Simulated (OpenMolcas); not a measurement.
## Single-point calculation of NF3 (charge +1) (part 1 of 2)

NF3, charge +1, multiplicity 2, computed with HF/STO-3G, ROHF (OpenMolcas 26.06).

The geometry is that of the parent species in another charge or spin state. The geometry comes from this level: GFN2-xTB.

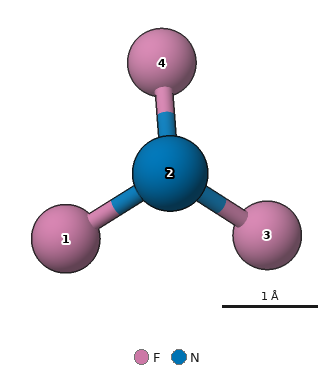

Figure 1. The input geometry (ball-and-stick view, seen on its broad side; atoms are numbered from 1 in the order of the input).

**The input**
```
* F3N Hartree-Fock

&GATEWAY
  BasLib = $CurrDir
  Coord = mol.xyz
  Basis = STO-3G
  Group = NoSym

&SEWARD

&SCF
  UHF
  Charge = 1
  Spin = 2
  Scramble = 0.25
  PrOrbitals = 1 1

&RASSCF
  FileOrb = $Project.UnaOrb
  Spin = 2
  Nactel = 1 0 0
  Inactive = 16
  Ras2 = 1
  OutOrbitals = Canonical
  OrbListing = Nothing
```

**File mol.xyz**
```
4

F      0.623050    -0.000560     1.070480
N      0.341300    -0.071640    -0.257040
F     -0.635810    -1.014280    -0.318110
F     -0.328540     1.086490    -0.495330
```

Command:
```bash
export MOLCAS_MEM=1860
pymolcas step1.input > step1.log
```

**Log**
```
--- Start Module: gateway ---

                                              &GATEWAY

                       available to each process: 1.9 GB of memory, 1 thread

 Basis Set     1 Label: F.STO-3G
 Basis set is read from library:.
 basistype.tbl is not found

 Basis Set     2 Label: N.STO-3G
 Basis set is read from library:.
 basistype.tbl is not found

 Basis Set     3 Label: F.STO-3G
 Basis set is read from library:.
 basistype.tbl is not found

++    Symmetry information:
      ---------------------

                    Character Table for C1

                             E
                    a        1  x, y, xy, Rz, z, xz, Ry, yz, Rx, I
--

++    Basis set information:
      ----------------------

      Basis set label: F.STO-3G.........

      Electronic valence basis set:
      ------------------
      Associated Effective Charge   9.000000 au
      Associated Actual Charge      9.000000 au
      Nuclear Model: Point charge

      Shell  nPrim  nBasis  Cartesian Spherical Contaminant
         s       6       2        X
         p       3       1        X

      Basis set label: N.STO-3G.........

      Electronic valence basis set:
      ------------------
      Associated Effective Charge   7.000000 au
      Associated Actual Charge      7.000000 au
      Nuclear Model: Point charge

      Shell  nPrim  nBasis  Cartesian Spherical Contaminant
         s       6       2        X
         p       3       1        X

      Basis set label: F.STO-3G.........

      Electronic valence basis set:
      ------------------
      Associated Effective Charge   9.000000 au
      Associated Actual Charge      9.000000 au
      Nuclear Model: Point charge

      Shell  nPrim  nBasis  Cartesian Spherical Contaminant
         s       6       2        X
         p       3       1        X
--

++    Molecular structure info:
      -------------------------

                    ************************************************
                    **** Cartesian Coordinates / bohr, angstrom ****
                    ************************************************

     Center  Label                x              y              z                     x              y              z
        1      F1               1.177394      -0.001058       2.022914              0.623050      -0.000560       1.070480
        2      N2               0.644964      -0.135380      -0.485735              0.341300      -0.071640      -0.257040
        3      F3              -1.201507      -1.916711      -0.601141             -0.635810      -1.014280      -0.318110
        4      F4              -0.620851       2.053169      -0.936038             -0.328540       1.086490      -0.495330

                    ***************************************
                    *    InterNuclear Distances / bohr    *
                    ***************************************

               1 F1            2 N2            3 F3            4 F4
    1 F1       0.000000
    2 N2       2.568043        0.000000
    3 F3       4.026731        2.568251        0.000000
    4 F4       4.026031        2.568035        4.026073        0.000000

                    *******************************************
                    *    InterNuclear Distances / angstrom    *
                    *******************************************

               1 F1            2 N2            3 F3            4 F4
    1 F1       0.000000
    2 N2       1.358950        0.000000
    3 F3       2.130854        1.359060        0.000000
    4 F4       2.130484        1.358945        2.130506        0.000000

                    **************************************
                    *    Valence Bond Angles / degree    *
                    **************************************
                          Atom centers                 Phi
                      1 F1       2 N2       3 F3       103.25
                      1 F1       2 N2       4 F4       103.23
                      3 F3       2 N2       4 F4       103.23
--

            Nuclear Potential Energy            133.94849326 au

--- Stop Module: gateway /rc=_RC_ALL_IS_WELL_ ---

--- Start Module: seward ---

                                              &SEWARD

                       available to each process: 1.9 GB of memory, 1 thread

               SEWARD will generate:
                  Multipole Moment integrals up to order  2
                  Kinetic Energy integrals
                  Nuclear Attraction integrals (point charge)
                  One-Electron Hamiltonian integrals
                  Velocity integrals
                  Orbital angular momentum around ( -0.0454   0.0095   0.0342 )
                  Velocity quadrupole around ( -0.0454   0.0095   0.0342 )
                  Two-Electron Repulsion integrals

                   Integrals are discarded if absolute value <: 1.00E-14
                   Integral cutoff threshold is set to       <: 1.00E-16

            Nuclear Potential Energy            133.94849326 au

      Basis set specifications :
      Symmetry species         a
      Basis functions           20

--- Stop Module: seward /rc=_RC_ALL_IS_WELL_ ---

--- Start Module: scf ---

                                                &SCF

                       available to each process: 1.9 GB of memory, 1 thread

++    Input section:
      --------------

      Header of the integral files:

      Cartesian coordinates in angstrom:
      -----------------------------------------------------
      No.  Label        X            Y            Z
      -----------------------------------------------------
       1   F1         0.62305000  -0.00056000   1.07048000
       2   N2         0.34130000  -0.07164000  -0.25704000
       3   F3        -0.63581000  -1.01428000  -0.31811000
       4   F4        -0.32854000   1.08649000  -0.49533000
      -----------------------------------------------------
      Nuclear repulsion energy =  133.94849326
--

++    Orbital specifications:
      -----------------------

      Symmetry species               1
                                     a
      Frozen orbitals                0
      Start temperature = 0.500
      End temperature   = 0.010
      Temperature Factor= 0.460
      Deleted orbitals               0
      Total number of orbitals      20
      Number of basis functions     20
--

      Molecular charge                           1.000

++    Optimization specifications:
      ----------------------------

      SCF Algorithm: Conventional USCF
      D(i)-D(i-1) density differences are used
      Number of density matrices in core                 5
      Maximum number of NDDO SCF iterations            400
      Maximum number of HF SCF iterations              400
      Threshold for SCF energy change             1.00E-09
      Threshold for density matrix                1.00E-04
      Threshold for Fock matrix                   1.50E-04
      Threshold for linear dependence             1.00E-09
      Threshold at which DIIS is turned on        1.50E-01
      Maximum depth in the DIIS procedure                5
      Maximum depth in the BFGS Hessian update          30
      Threshold at which QNR/C2DIIS is turned on  7.50E-02
      Threshold for Norm(delta) (QNR/C2DIIS)      1.00E-03
      All orbitals punched on: UHFORB
--

      Input vectors read from INPORB
      Orbital file label: *Guess orbitals
      Start orbitals are scrambled in order to introduce symmetry breaking

++ Convergence information
                               UHF SCF        iterations: Energy and convergence statistics

Iter     Tot. SCF        One-elec.       Two-elec.     Energy      Max Dij or  Max Fij      DNorm      TNorm      AccCon     Time
         Energy          Energy          Energy        Change      Delta Norm                                                in Sec.
   1  -343.339532189  -740.463779991   263.175754542   0.00E+00    1.30E-01*   3.12E+00*    8.86E+00   7.27E+01   None         0.
   2  -345.125276700  -740.292472114   261.218702154  -1.79E+00*   3.01E-01*   4.60E-01*    3.94E+00   7.24E+01   EDIIS        0.
   3  -346.683483084  -739.538757679   258.906781335  -1.56E+00*   3.64E-01*   1.71E-01*    3.67E+00   7.21E+01   EDIIS        0.
   4  -347.058085163  -739.430506076   258.423927653  -3.75E-01*   3.48E-01*   1.92E-01*    1.74E+00   7.20E+01   EDIIS        0.
   5  -347.315061550  -739.631518815   258.367964005  -2.57E-01*   2.99E-01*   1.99E-01*    1.74E+00   7.20E+01   EDIIS        0.
   6  -347.380075413  -739.602271414   258.273702741  -6.50E-02*   9.98E-02*   7.60E-02*    9.30E-01   7.20E+01   EDIIS        0.
   7  -347.391287106  -739.630663921   258.290883555  -1.12E-02*   3.54E-02*   3.72E-02*    3.42E-01   7.20E+01   EDIIS        0.
   8  -347.394824727  -739.640959426   258.297641439  -3.54E-03*   3.75E-02*   1.28E-02*    1.67E-01   7.20E+01   EDIIS        0.

       Fermi aufbau procedure completed!
      nOcc(alpha)=   17
      nOcc(beta) =   16

   9  -347.396367700  -739.655245384   258.310384424  -1.54E-03*   2.96E-02*   2.50E-03*    1.07E-01   7.20E+01   c2DIIS       0.
  10  -347.396703236  -739.658176327   258.312979830  -3.36E-04*   4.03E-02*   5.85E-03*    9.22E-02   7.20E+01   QNRc2DIIS    0.
  11  -347.397276161  -739.664900977   258.319131556  -5.73E-04*   1.01E-01*   4.29E-03*    6.43E-02   7.20E+01   QNRc2DIIS    0.
  12  -347.397844070  -739.681874944   258.335537613  -5.68E-04*   8.44E-03*   1.87E-03*    1.61E-01   7.20E+01   QNRc2DIIS    0.
  13  -347.397868052  -739.680136320   258.333775007  -2.40E-05*   1.97E-02*   1.10E-03*    1.35E-02   7.20E+01   QNRc2DIIS    0.
  14  -347.397892682  -739.677818348   258.331432406  -2.46E-05*   4.92E-03*   3.32E-04*    3.30E-02   7.20E+01   QNRc2DIIS    0.
  15  -347.397895023  -739.678125643   258.331737359  -2.34E-06*   4.54E-03*   1.99E-04*    8.04E-03   7.20E+01   QNRc2DIIS    0.
  16  -347.397896500  -739.677984948   258.331595188  -1.48E-06*   1.39E-03*   7.65E-05     7.60E-03   7.20E+01   QNRc2DIIS    0.
  17  -347.397896689  -739.678016291   258.331626342  -1.89E-07*   1.66E-03*   6.37E-05     2.18E-03   7.20E+01   QNRc2DIIS    0.
  18  -347.397896851  -739.678060127   258.331670015  -1.62E-07*   5.85E-04    3.97E-05     2.63E-03   7.20E+01   QNRc2DIIS    0.
  19  -347.397896879  -739.678063417   258.331673278  -2.76E-08*   5.40E-04    3.13E-05     9.45E-04   7.20E+01   QNRc2DIIS    0.
  20  -347.397896899  -739.678048701   258.331658542  -2.02E-08*   1.14E-04    9.08E-06     9.08E-04   7.20E+01   QNRc2DIIS    0.
  21  -347.397896901  -739.678047225   258.331657064  -1.83E-09*   1.44E-04    6.51E-06     1.90E-04   7.20E+01   QNRc2DIIS    0.
  22  -347.397896902  -739.678049028   258.331658866  -1.26E-09*   1.12E-05    1.52E-06     2.46E-04   7.20E+01   QNRc2DIIS    0.
  23  -347.397896902  -739.678049350   258.331659187  -3.04E-11    1.28E-05    7.87E-07     1.88E-05   7.20E+01   QNRc2DIIS    0.

       Convergence after  23 Iterations
--

 *****************************************************************************************************************************
 *                                             SCF/KS-DFT Program, Final results                                             *
 *                                                       Final Results                                                       *
 *****************************************************************************************************************************

::    Total SCF energy                               -347.3978969020
      One-electron energy                            -739.6780493495
      Two-electron energy                             258.3316591874
      Nuclear repulsion energy                        133.9484932602
      Kinetic energy (interpolated)                   340.4052122175
      Virial theorem                                    1.0205422374
      Total spin, S(S+1)                                0.7901307829
      Total spin, S                                     0.5198680223
      Max non-diagonal density matrix element           0.0000044117
      Max non-diagonal Fock matrix element              0.0000013259

      All orbitals with orbital energies smaller than  E(LUMO)+0.5 are printed

++    Molecular orbitals:
      -------------------

      Title: UHF orbitals (alpha)

      Molecular orbitals for symmetry species 1: a

          Orbital            1         2         3         4         5         6         7         8         9        10
          Energy          -26.5456  -26.5455  -26.5455  -16.1448   -2.1091   -1.9555   -1.9555   -1.4278   -1.1460   -1.1192
          Occ. No.          1.0000    1.0000    1.0000    1.0000    1.0000    1.0000    1.0000    1.0000    1.0000    1.0000

          Orbital           11        12        13        14        15        16        17        18        19        20
          Energy           -1.1192   -0.9849   -0.9848   -0.9345   -0.9044   -0.9044   -0.8725    0.0118    0.0119    0.0501
          Occ. No.          1.0000    1.0000    1.0000    1.0000    1.0000    1.0000    1.0000    0.0000    0.0000    0.0000

--

      All orbitals with orbital energies smaller than  E(LUMO)+0.5 are printed

++    Molecular orbitals:
      -------------------

      Title: UHF orbitals (beta)

      Molecular orbitals for symmetry species 1: a
```

Run time: the OpenMolcas run behind this (4 atoms in its input) took 1.6 s of wall time on one thread of Intel Xeon 6975P-C (Granite Rapids). The host was shared with other jobs, which can slow a run.
